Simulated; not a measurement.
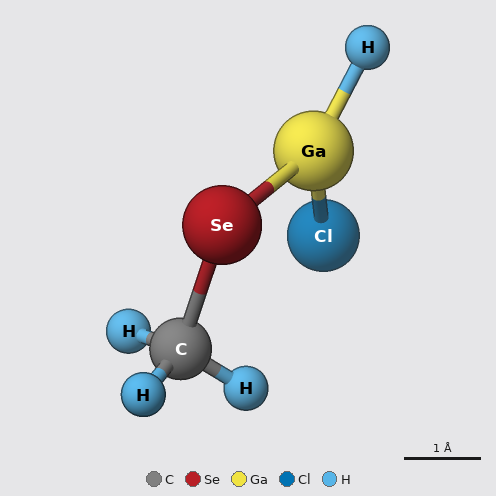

Starting geometry of the run.

The calculation was set up as follows.

```yaml
crystal:
  periodic: [false, false, false]
  atoms:
    - {symbol: C, position_ang: [-0.326027, 1.353596, -0.365559]}
    - {symbol: Se, position_ang: [0.476959, 0.615296, 1.262376]}
    - {symbol: Ga, position_ang: [0.508276, -1.614005, 0.698569]}
    - {symbol: Cl, position_ang: [-0.303630, -2.095472, -1.236060]}
    - {symbol: H, position_ang: [-1.268770, 0.857775, -0.579355]}
    - {symbol: H, position_ang: [-0.496200, 2.409233, -0.162197]}
    - {symbol: H, position_ang: [0.357645, 1.240303, -1.202533]}
    - {symbol: H, position_ang: [1.051746, -2.766726, 1.584749]}
basis:
  gaussian: {orbitals: "6-31G*"}
hamiltonian: {xc: {name: PBE}}
md: {timestep: 0.5 fs, n_steps: 50, ensemble: nvt_nose_hoover, temperature: 1500, initial_velocities: maxwell_boltzmann, seed: 150}
```

It was started with:

```sh
dft run in.yaml --threads 2 --pin off --events-out ev --progress --plain --max-ram 32768MiB --backend cpu
```

Output (its end):

```
mean field -131314.15289756 eV, -4825.7061110558 hartree, gradient 1.3e-5 eV, S^2 0.000000; 0 other end points of the search recorded, 0 dependent functions left out
the calculation of the forces begins
reference -131314.15293819 eV, -4825.7061125488 hartree; 46, 46 occupied and 66, 66 virtual orbitals, 1334 factors
md step    49: t =    24.50 fs  T =   806.6 K  F+E_penalty+E_count = -131314.15289756 eV  E_kin = 0.625567 eV  conserved = -131313.54412106 eV  (29 SCF iters)
these checks for a lower state are left out or cut short: starts, cluster_reference, orbital_swaps, neighbouring_geometries, increment
1334 factors; their error is unknown
mean field -131314.20111298 eV, -4825.7078829397 hartree, gradient 1.2e-5 eV, S^2 0.000000; 0 other end points of the search recorded, 0 dependent functions left out
the calculation of the forces begins
reference -131314.20115365 eV, -4825.7078844344 hartree; 46, 46 occupied and 66, 66 virtual orbitals, 1334 factors
1334 factors; their error is unknown
mean field -131314.20111298 eV, -4825.7078829397 hartree, gradient 1.2e-5 eV, S^2 0.000000; 1 other end points of the search recorded, 0 dependent functions left out
the calculation of the forces begins
reference -131314.20115365 eV, -4825.7078844344 hartree; 46, 46 occupied and 66, 66 virtual orbitals, 1334 factors
md step    50: t =    25.00 fs  T =   867.2 K  F+E_penalty+E_count = -131314.20111298 eV  E_kin = 0.672560 eV  conserved = -131313.54609679 eV  (28 SCF iters)
Total energy: -131314.20115365 eV, -4825.7078844344 hartree
Atom 0 at    -0.502377     1.274888    -0.372995 Å, force     5.362912     0.027468     0.105140 eV/Å
Atom 1 at     0.519374     0.618534     1.267217 Å, force    -0.590545     0.333970    -0.391136 eV/Å
Atom 2 at     0.457171    -1.614517     0.692061 Å, force     1.274401    -0.680006     2.049562 eV/Å
Atom 3 at    -0.233261    -2.070714    -1.236373 Å, force    -0.443845    -0.458691    -1.055289 eV/Å
Atom 4 at    -1.482691     1.132758    -0.295112 Å, force    -4.490010    -0.876572     0.281645 eV/Å
Atom 5 at    -0.229800     2.298661    -0.425526 Å, force    -0.032587     1.594019     0.240820 eV/Å
Atom 6 at     0.010457     0.864586    -1.242873 Å, force    -0.394997    -0.617890    -0.255205 eV/Å
Atom 7 at     1.184940    -2.706537     1.774699 Å, force    -0.685328     0.677701    -0.975537 eV/Å
Dipole moment:    -0.097044     0.218731    -0.037024 e Å
```

The calculation finished and met its thresholds.

Run time: the run behind this (8 atoms in its input) took 88 s of wall time on 2 threads of AMD EPYC 7R13. The host was shared, so the time is rough. The program was a development build.
